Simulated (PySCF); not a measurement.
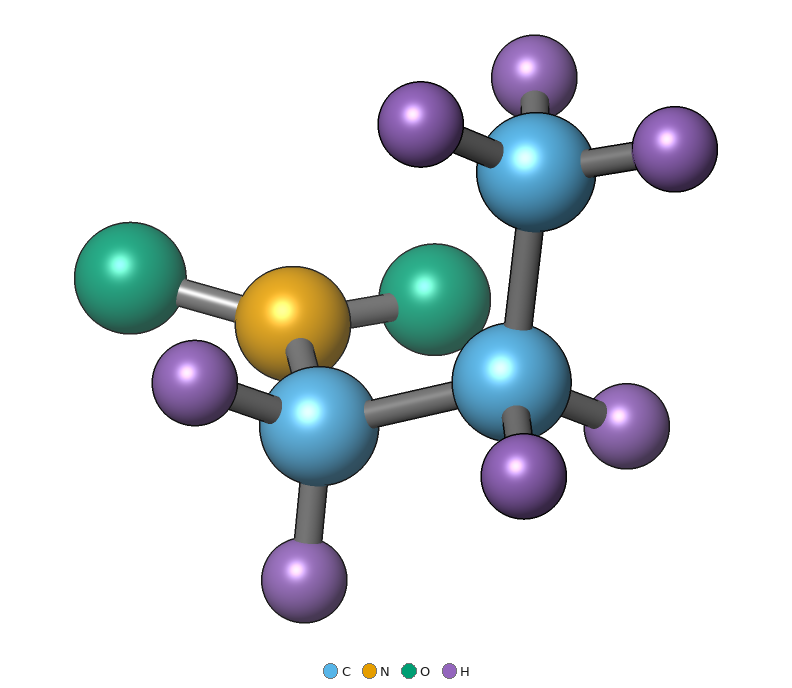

Computed geometry: PBE0-D3(BJ)/def2-SVP optimisation. No frequency run is at hand to confirm it as a minimum. Program: PySCF 2.14.0.

Tabulate HOMO–LUMO gap (eV) at these levels: B3LYP/pcSseg-1; B97-D/pcSseg-1; KT2/pcSseg-1; KT3/pcSseg-1; PBE0/pcSseg-1; mPW1PW91/pcSseg-1.

```
            level  HOMO–LUMO gap (eV)
   B3LYP/pcSseg-1                6.30
   B97-D/pcSseg-1                4.02
     KT2/pcSseg-1                4.22
     KT3/pcSseg-1                4.18
    PBE0/pcSseg-1                6.89
mPW1PW91/pcSseg-1                6.89
```

Time and hardware: 6 timed runs behind this (inputs of 13 atoms) took 9.4 to 17 s of wall time each (median 13 s), on one thread of Arm Neoverse V1. The hosts were shared, so the times are rough.
